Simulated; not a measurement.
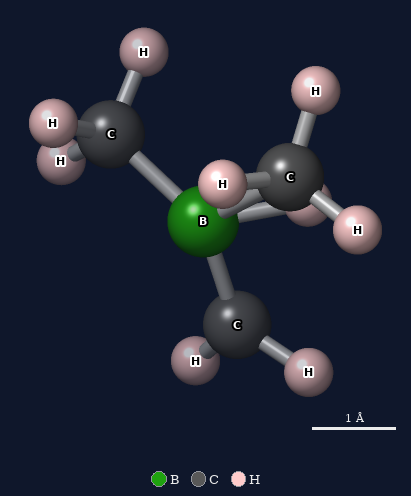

*The input geometry (ball-and-stick view, seen at a tilt).*

# C$_{3}$H$_{9}$B: molecular dynamics (part 1 of 3)

- system: C$_{3}$H$_{9}$B
- method: RKS PBE/6-31G*

It belongs to a series of runs on one base structure; here: dynamics from the highest image of the converged band.

## What the program printed
```
Engine: dft, aarch64-unknown-linux-gnu
Functional definition: PBE
  parameter kappa = 0.804
  parameter beta = 0.06672455060314922
  exchange = pbe_x(kappa = kappa, mu = beta*pi^2/3)
  correlation = pbe_c(beta = beta)
1046 factors; their error is unknown
mean field evaluation 1: about -3913.8980 eV, gradient 6.9e1 eV
mean field evaluation 2: about -3899.2888 eV, gradient 9.3e1 eV
mean field evaluation 4: about -3925.7157 eV, gradient 8.2e0 eV
mean field evaluation 8: about -3925.8932 eV, gradient 1.3e-1 eV
mean field evaluation 16: about -3925.8240 eV, gradient 2.2e-4 eV
mean field -3925.82400143 eV, -144.2713710336 hartree, gradient 4.3e-5 eV, S^2 0.000000; 0 other end points of the search recorded, 0 dependent functions left out
the calculation of the forces begins
reference -3925.82402397 eV, -144.2713718617 hartree; 16, 16 occupied and 62, 62 virtual orbitals, 1046 factors
md step     0: t =     0.00 fs  T =   300.0 K  F+E_penalty+E_count = -3925.82400143 eV  E_kin = 0.426558 eV  conserved = -3925.39744344 eV  (27 SCF iters)
these checks for a lower state are left out or cut short: starts, cluster_reference, orbital_swaps, neighbouring_geometries, increment
1046 factors; their error is unknown
mean field -3925.80782591 eV, -144.2707765941 hartree, gradient 2.5e-5 eV, S^2 0.000000; 0 other end points of the search recorded, 0 dependent functions left out
the calculation of the forces begins
reference -3925.80784841 eV, -144.2707774211 hartree; 16, 16 occupied and 62, 62 virtual orbitals, 1046 factors
md step     1: t =     0.50 fs  T =   288.8 K  F+E_penalty+E_count = -3925.80782591 eV  E_kin = 0.410589 eV  conserved = -3925.39723661 eV  (30 SCF iters)
[... from here on the SCF iterations and repeated set-up lines of each step are left out, up to the last step ...]
md step     2: t =     1.00 fs  T =   257.9 K  F+E_penalty+E_count = -3925.76320972 eV  E_kin = 0.366718 eV  conserved = -3925.39649159 eV  (32 SCF iters)
md step     3: t =     1.50 fs  T =   215.7 K  F+E_penalty+E_count = -3925.70210199 eV  E_kin = 0.306690 eV  conserved = -3925.39541155 eV  (31 SCF iters)
md step     4: t =     2.00 fs  T =   173.8 K  F+E_penalty+E_count = -3925.64150886 eV  E_kin = 0.247143 eV  conserved = -3925.39436620 eV  (31 SCF iters)
md step     5: t =     2.50 fs  T =   143.5 K  F+E_penalty+E_count = -3925.59774790 eV  E_kin = 0.203998 eV  conserved = -3925.39374993 eV  (31 SCF iters)
md step     6: t =     3.00 fs  T =   131.3 K  F+E_penalty+E_count = -3925.58043577 eV  E_kin = 0.186657 eV  conserved = -3925.39377846 eV  (31 SCF iters)
md step     7: t =     3.50 fs  T =   137.0 K  F+E_penalty+E_count = -3925.58920912 eV  E_kin = 0.194838 eV  conserved = -3925.39437110 eV  (30 SCF iters)
md step     8: t =     4.00 fs  T =   154.5 K  F+E_penalty+E_count = -3925.61489617 eV  E_kin = 0.219680 eV  conserved = -3925.39521647 eV  (32 SCF iters)
md step     9: t =     4.50 fs  T =   174.6 K  F+E_penalty+E_count = -3925.64419944 eV  E_kin = 0.248238 eV  conserved = -3925.39596151 eV  (32 SCF iters)
md step    10: t =     5.00 fs  T =   189.0 K  F+E_penalty+E_count = -3925.66513347 eV  E_kin = 0.268760 eV  conserved = -3925.39637335 eV  (32 SCF iters)
md step    11: t =     5.50 fs  T =   193.0 K  F+E_penalty+E_count = -3925.67077108 eV  E_kin = 0.274385 eV  conserved = -3925.39638561 eV  (30 SCF iters)
md step    12: t =     6.00 fs  T =   186.0 K  F+E_penalty+E_count = -3925.66046480 eV  E_kin = 0.264405 eV  conserved = -3925.39606003 eV  (30 SCF iters)
md step    13: t =     6.50 fs  T =   171.3 K  F+E_penalty+E_count = -3925.63902534 eV  E_kin = 0.243500 eV  conserved = -3925.39552524 eV  (30 SCF iters)
md step    14: t =     7.00 fs  T =   154.6 K  F+E_penalty+E_count = -3925.61473469 eV  E_kin = 0.219798 eV  conserved = -3925.39493665 eV  (29 SCF iters)
md step    15: t =     7.50 fs  T =   142.4 K  F+E_penalty+E_count = -3925.59685620 eV  E_kin = 0.202405 eV  conserved = -3925.39445128 eV  (30 SCF iters)
md step    16: t =     8.00 fs  T =   139.9 K  F+E_penalty+E_count = -3925.59309727 eV  E_kin = 0.198896 eV  conserved = -3925.39420077 eV  (29 SCF iters)
md step    17: t =     8.50 fs  T =   150.0 K  F+E_penalty+E_count = -3925.60749389 eV  E_kin = 0.213237 eV  conserved = -3925.39425722 eV  (29 SCF iters)
md step    18: t =     9.00 fs  T =   172.1 K  F+E_penalty+E_count = -3925.63926056 eV  E_kin = 0.244654 eV  conserved = -3925.39460635 eV  (29 SCF iters)
md step    19: t =     9.50 fs  T =   202.5 K  F+E_penalty+E_count = -3925.68300543 eV  E_kin = 0.287856 eV  conserved = -3925.39514921 eV  (30 SCF iters)
md step    20: t =    10.00 fs  T =   235.3 K  F+E_penalty+E_count = -3925.73028512 eV  E_kin = 0.334552 eV  conserved = -3925.39573341 eV  (31 SCF iters)
md step    21: t =    10.50 fs  T =   264.3 K  F+E_penalty+E_count = -3925.77202125 eV  E_kin = 0.375824 eV  conserved = -3925.39619688 eV  (31 SCF iters)
md step    22: t =    11.00 fs  T =   284.6 K  F+E_penalty+E_count = -3925.80110514 eV  E_kin = 0.404704 eV  conserved = -3925.39640142 eV  (31 SCF iters)
md step    23: t =    11.50 fs  T =   294.2 K  F+E_penalty+E_count = -3925.81462274 eV  E_kin = 0.418366 eV  conserved = -3925.39625645 eV  (32 SCF iters)
md step    24: t =    12.00 fs  T =   295.0 K  F+E_penalty+E_count = -3925.81526352 eV  E_kin = 0.419513 eV  conserved = -3925.39575016 eV  (32 SCF iters)
md step    25: t =    12.50 fs  T =   292.9 K  F+E_penalty+E_count = -3925.81140811 eV  E_kin = 0.416419 eV  conserved = -3925.39498930 eV  (31 SCF iters)
md step    26: t =    13.00 fs  T =   296.2 K  F+E_penalty+E_count = -3925.81531601 eV  E_kin = 0.421100 eV  conserved = -3925.39421596 eV  (30 SCF iters)
md step    27: t =    13.50 fs  T =   313.4 K  F+E_penalty+E_count = -3925.83928308 eV  E_kin = 0.445543 eV  conserved = -3925.39374024 eV  (30 SCF iters)
md step    28: t =    14.00 fs  T =   349.6 K  F+E_penalty+E_count = -3925.89088101 eV  E_kin = 0.497096 eV  conserved = -3925.39378523 eV  (30 SCF iters)
md step    29: t =    14.50 fs  T =   404.6 K  F+E_penalty+E_count = -3925.96960892 eV  E_kin = 0.575268 eV  conserved = -3925.39434060 eV  (30 SCF iters)
md step    30: t =    15.00 fs  T =   472.6 K  F+E_penalty+E_count = -3926.06707484 eV  E_kin = 0.671920 eV  conserved = -3925.39515446 eV  (30 SCF iters)
md step    31: t =    15.50 fs  T =   545.0 K  F+E_penalty+E_count = -3926.17081551 eV  E_kin = 0.774938 eV  conserved = -3925.39587775 eV  (30 SCF iters)
md step    32: t =    16.00 fs  T =   614.3 K  F+E_penalty+E_count = -3926.26964838 eV  E_kin = 0.873404 eV  conserved = -3925.39624424 eV  (29 SCF iters)
md step    33: t =    16.50 fs  T =   676.4 K  F+E_penalty+E_count = -3926.35788142 eV  E_kin = 0.961719 eV  conserved = -3925.39616279 eV  (29 SCF iters)
md step    34: t =    17.00 fs  T =   732.3 K  F+E_penalty+E_count = -3926.43689837 eV  E_kin = 1.041190 eV  conserved = -3925.39570842 eV  (29 SCF iters)
md step    35: t =    17.50 fs  T =   787.1 K  F+E_penalty+E_count = -3926.51416300 eV  E_kin = 1.119105 eV  conserved = -3925.39505826 eV  (29 SCF iters)
md step    36: t =    18.00 fs  T =   848.3 K  F+E_penalty+E_count = -3926.60053458 eV  E_kin = 1.206107 eV  conserved = -3925.39442740 eV  (29 SCF iters)
md step    37: t =    18.50 fs  T =   923.3 K  F+E_penalty+E_count = -3926.70687736 eV  E_kin = 1.312853 eV  conserved = -3925.39402471 eV  (28 SCF iters)
md step    38: t =    19.00 fs  T =  1017.5 K  F+E_penalty+E_count = -3926.84072667 eV  E_kin = 1.446711 eV  conserved = -3925.39401525 eV  (29 SCF iters)
md step    39: t =    19.50 fs  T =  1131.7 K  F+E_penalty+E_count = -3927.00364382 eV  E_kin = 1.609153 eV  conserved = -3925.39449081 eV  (29 SCF iters)
md step    40: t =    20.00 fs  T =  1261.9 K  F+E_penalty+E_count = -3927.18974647 eV  E_kin = 1.794289 eV  conserved = -3925.39545760 eV  (29 SCF iters)
md step    41: t =    20.50 fs  T =  1398.7 K  F+E_penalty+E_count = -3927.38563957 eV  E_kin = 1.988808 eV  conserved = -3925.39683154 eV  (29 SCF iters)
md step    42: t =    21.00 fs  T =  1528.5 K  F+E_penalty+E_count = -3927.57178064 eV  E_kin = 2.173334 eV  conserved = -3925.39844648 eV  (29 SCF iters)
md step    43: t =    21.50 fs  T =  1635.2 K  F+E_penalty+E_count = -3927.72510988 eV  E_kin = 2.325044 eV  conserved = -3925.40006609 eV  (29 SCF iters)
md step    44: t =    22.00 fs  T =  1703.0 K  F+E_penalty+E_count = -3927.82282005 eV  E_kin = 2.421481 eV  conserved = -3925.40133908 eV  (28 SCF iters)
md step    45: t =    22.50 fs  T =  1720.2 K  F+E_penalty+E_count = -3927.84762445 eV  E_kin = 2.445818 eV  conserved = -3925.40180626 eV  (28 SCF iters)
md step    46: t =    23.00 fs  T =  1683.2 K  F+E_penalty+E_count = -3927.79432389 eV  E_kin = 2.393300 eV  conserved = -3925.40102382 eV  (28 SCF iters)
md step    47: t =    23.50 fs  T =  1601.4 K  F+E_penalty+E_count = -3927.67578585 eV  E_kin = 2.276910 eV  conserved = -3925.39887547 eV  (28 SCF iters)
md step    48: t =    24.00 fs  T =  1496.6 K  F+E_penalty+E_count = -3927.52388199 eV  E_kin = 2.127890 eV  conserved = -3925.39599228 eV  (28 SCF iters)
md step    49: t =    24.50 fs  T =  1397.2 K  F+E_penalty+E_count = -3927.38024745 eV  E_kin = 1.986578 eV  conserved = -3925.39366939 eV  (28 SCF iters)
md step    50: t =    25.00 fs  T =  1326.1 K  F+E_penalty+E_count = -3927.27846733 eV  E_kin = 1.885476 eV  conserved = -3925.39299095 eV  (28 SCF iters)
md step    51: t =    25.50 fs  T =  1290.7 K  F+E_penalty+E_count = -3927.22919451 eV  E_kin = 1.835207 eV  conserved = -3925.39398745 eV  (28 SCF iters)
md step    52: t =    26.00 fs  T =  1282.5 K  F+E_penalty+E_count = -3927.21931505 eV  E_kin = 1.823546 eV  conserved = -3925.39576861 eV  (28 SCF iters)
md step    53: t =    26.50 fs  T =  1284.6 K  F+E_penalty+E_count = -3927.22389553 eV  E_kin = 1.826550 eV  conserved = -3925.39734553 eV  (28 SCF iters)
md step    54: t =    27.00 fs  T =  1281.5 K  F+E_penalty+E_count = -3927.22026309 eV  E_kin = 1.822070 eV  conserved = -3925.39819326 eV  (29 SCF iters)
md step    55: t =    27.50 fs  T =  1264.5 K  F+E_penalty+E_count = -3927.19614835 eV  E_kin = 1.797887 eV  conserved = -3925.39826111 eV  (29 SCF iters)
md step    56: t =    28.00 fs  T =  1233.1 K  F+E_penalty+E_count = -3927.15102047 eV  E_kin = 1.753268 eV  conserved = -3925.39775266 eV  (29 SCF iters)
md step    57: t =    28.50 fs  T =  1193.1 K  F+E_penalty+E_count = -3927.09338211 eV  E_kin = 1.696442 eV  conserved = -3925.39693971 eV  (28 SCF iters)
md step    58: t =    29.00 fs  T =  1153.9 K  F+E_penalty+E_count = -3927.03670759 eV  E_kin = 1.640633 eV  conserved = -3925.39607475 eV  (29 SCF iters)
md step    59: t =    29.50 fs  T =  1125.3 K  F+E_penalty+E_count = -3926.99544827 eV  E_kin = 1.600083 eV  conserved = -3925.39536484 eV  (29 SCF iters)
md step    60: t =    30.00 fs  T =  1115.9 K  F+E_penalty+E_count = -3926.98164683 eV  E_kin = 1.586682 eV  conserved = -3925.39496520 eV  (28 SCF iters)
md step    61: t =    30.50 fs  T =  1130.5 K  F+E_penalty+E_count = -3927.00236544 eV  E_kin = 1.607390 eV  conserved = -3925.39497552 eV  (28 SCF iters)
md step    62: t =    31.00 fs  T =  1169.3 K  F+E_penalty+E_count = -3927.05804905 eV  E_kin = 1.662612 eV  conserved = -3925.39543661 eV  (28 SCF iters)
md step    63: t =    31.50 fs  T =  1227.6 K  F+E_penalty+E_count = -3927.14188057 eV  E_kin = 1.745538 eV  conserved = -3925.39634265 eV  (28 SCF iters)
md step    64: t =    32.00 fs  T =  1295.7 K  F+E_penalty+E_count = -3927.23996536 eV  E_kin = 1.842303 eV  conserved = -3925.39766245 eV  (28 SCF iters)
md step    65: t =    32.50 fs  T =  1359.3 K  F+E_penalty+E_count = -3927.33207073 eV  E_kin = 1.932731 eV  conserved = -3925.39934014 eV  (29 SCF iters)
md step    66: t =    33.00 fs  T =  1400.8 K  F+E_penalty+E_count = -3927.39297277 eV  E_kin = 1.991739 eV  conserved = -3925.40123335 eV  (29 SCF iters)
md step    67: t =    33.50 fs  T =  1401.3 K  F+E_penalty+E_count = -3927.39538846 eV  E_kin = 1.992436 eV  conserved = -3925.40295238 eV  (29 SCF iters)
md step    68: t =    34.00 fs  T =  1345.5 K  F+E_penalty+E_count = -3927.31679249 eV  E_kin = 1.913134 eV  conserved = -3925.40365893 eV  (29 SCF iters)
md step    69: t =    34.50 fs  T =  1231.0 K  F+E_penalty+E_count = -3927.15248895 eV  E_kin = 1.750310 eV  conserved = -3925.40217874 eV  (29 SCF iters)
md step    70: t =    35.00 fs  T =  1078.9 K  F+E_penalty+E_count = -3926.93200154 eV  E_kin = 1.533979 eV  conserved = -3925.39802287 eV  (29 SCF iters)
md step    71: t =    35.50 fs  T =   935.3 K  F+E_penalty+E_count = -3926.72298864 eV  E_kin = 1.329935 eV  conserved = -3925.39305377 eV  (29 SCF iters)
md step    72: t =    36.00 fs  T =   851.0 K  F+E_penalty+E_count = -3926.60111056 eV  E_kin = 1.210058 eV  conserved = -3925.39105212 eV  (29 SCF iters)
md step    73: t =    36.50 fs  T =   845.5 K  F+E_penalty+E_count = -3926.59585661 eV  E_kin = 1.202162 eV  conserved = -3925.39369411 eV  (29 SCF iters)
md step    74: t =    37.00 fs  T =   892.5 K  F+E_penalty+E_count = -3926.66735971 eV  E_kin = 1.268971 eV  conserved = -3925.39838826 eV  (29 SCF iters)
md step    75: t =    37.50 fs  T =   942.9 K  F+E_penalty+E_count = -3926.74236297 eV  E_kin = 1.340726 eV  conserved = -3925.40163694 eV  (29 SCF iters)
md step    76: t =    38.00 fs  T =   958.8 K  F+E_penalty+E_count = -3926.76553334 eV  E_kin = 1.363258 eV  conserved = -3925.40227567 eV  (29 SCF iters)
md step    77: t =    38.50 fs  T =   927.7 K  F+E_penalty+E_count = -3926.72012352 eV  E_kin = 1.319110 eV  conserved = -3925.40101318 eV  (27 SCF iters)
md step    78: t =    39.00 fs  T =   859.0 K  F+E_penalty+E_count = -3926.62026579 eV  E_kin = 1.221389 eV  conserved = -3925.39887668 eV  (29 SCF iters)
md step    79: t =    39.50 fs  T =   773.3 K  F+E_penalty+E_count = -3926.49606897 eV  E_kin = 1.099498 eV  conserved = -3925.39657072 eV  (29 SCF iters)
md step    80: t =    40.00 fs  T =   694.6 K  F+E_penalty+E_count = -3926.38215804 eV  E_kin = 0.987618 eV  conserved = -3925.39453984 eV  (28 SCF iters)
md step    81: t =    40.50 fs  T =   644.8 K  F+E_penalty+E_count = -3926.30990784 eV  E_kin = 0.916777 eV  conserved = -3925.39313110 eV  (28 SCF iters)
md step    82: t =    41.00 fs  T =   639.2 K  F+E_penalty+E_count = -3926.30143495 eV  E_kin = 0.908831 eV  conserved = -3925.39260386 eV  (28 SCF iters)
md step    83: t =    41.50 fs  T =   683.8 K  F+E_penalty+E_count = -3926.36526341 eV  E_kin = 0.972236 eV  conserved = -3925.39302768 eV  (28 SCF iters)
md step    84: t =    42.00 fs  T =   774.2 K  F+E_penalty+E_count = -3926.49507350 eV  E_kin = 1.100844 eV  conserved = -3925.39422953 eV  (28 SCF iters)
md step    85: t =    42.50 fs  T =   897.7 K  F+E_penalty+E_count = -3926.67222357 eV  E_kin = 1.276339 eV  conserved = -3925.39588463 eV  (29 SCF iters)
md step    86: t =    43.00 fs  T =  1036.0 K  F+E_penalty+E_count = -3926.87070209 eV  E_kin = 1.473022 eV  conserved = -3925.39768057 eV  (29 SCF iters)
md step    87: t =    43.50 fs  T =  1169.4 K  F+E_penalty+E_count = -3927.06211114 eV  E_kin = 1.662702 eV  conserved = -3925.39940918 eV  (29 SCF iters)
md step    88: t =    44.00 fs  T =  1278.9 K  F+E_penalty+E_count = -3927.21929169 eV  E_kin = 1.818384 eV  conserved = -3925.40090783 eV  (29 SCF iters)
md step    89: t =    44.50 fs  T =  1348.5 K  F+E_penalty+E_count = -3927.31932616 eV  E_kin = 1.917428 eV  conserved = -3925.40189780 eV  (29 SCF iters)
md step    90: t =    45.00 fs  T =  1368.8 K  F+E_penalty+E_count = -3927.34809826 eV  E_kin = 1.946226 eV  conserved = -3925.40187222 eV  (29 SCF iters)
md step    91: t =    45.50 fs  T =  1341.5 K  F+E_penalty+E_count = -3927.30768072 eV  E_kin = 1.907389 eV  conserved = -3925.40029182 eV  (29 SCF iters)
md step    92: t =    46.00 fs  T =  1284.2 K  F+E_penalty+E_count = -3927.22324116 eV  E_kin = 1.825961 eV  conserved = -3925.39728019 eV  (29 SCF iters)
md step    93: t =    46.50 fs  T =  1227.7 K  F+E_penalty+E_count = -3927.13980376 eV  E_kin = 1.745553 eV  conserved = -3925.39425039 eV  (29 SCF iters)
md step    94: t =    47.00 fs  T =  1201.4 K  F+E_penalty+E_count = -3927.10137948 eV  E_kin = 1.708209 eV  conserved = -3925.39317023 eV  (28 SCF iters)
md step    95: t =    47.50 fs  T =  1216.1 K  F+E_penalty+E_count = -3927.12368801 eV  E_kin = 1.729110 eV  conserved = -3925.39457790 eV  (28 SCF iters)
md step    96: t =    48.00 fs  T =  1258.6 K  F+E_penalty+E_count = -3927.18660547 eV  E_kin = 1.789588 eV  conserved = -3925.39701739 eV  (28 SCF iters)
md step    97: t =    48.50 fs  T =  1304.7 K  F+E_penalty+E_count = -3927.25376526 eV  E_kin = 1.855033 eV  conserved = -3925.39873270 eV  (28 SCF iters)
md step    98: t =    49.00 fs  T =  1335.1 K  F+E_penalty+E_count = -3927.29749291 eV  E_kin = 1.898381 eV  conserved = -3925.39911179 eV  (27 SCF iters)
md step    99: t =    49.50 fs  T =  1343.6 K  F+E_penalty+E_count = -3927.30894596 eV  E_kin = 1.910411 eV  conserved = -3925.39853521 eV  (27 SCF iters)
```

The PBE/6-31G* dynamics run behind this (13 atoms in its input) took 4.4 min on 2 threads of Arm Neoverse V1, with a peak memory of 0.11 GiB. Launch command: `dft run input.yaml --threads 2 --pin off --max-ram 3072MiB --backend cpu --events-out ev --progress --plain --runs-dir out`. The host was shared with other jobs. The program was a development build.
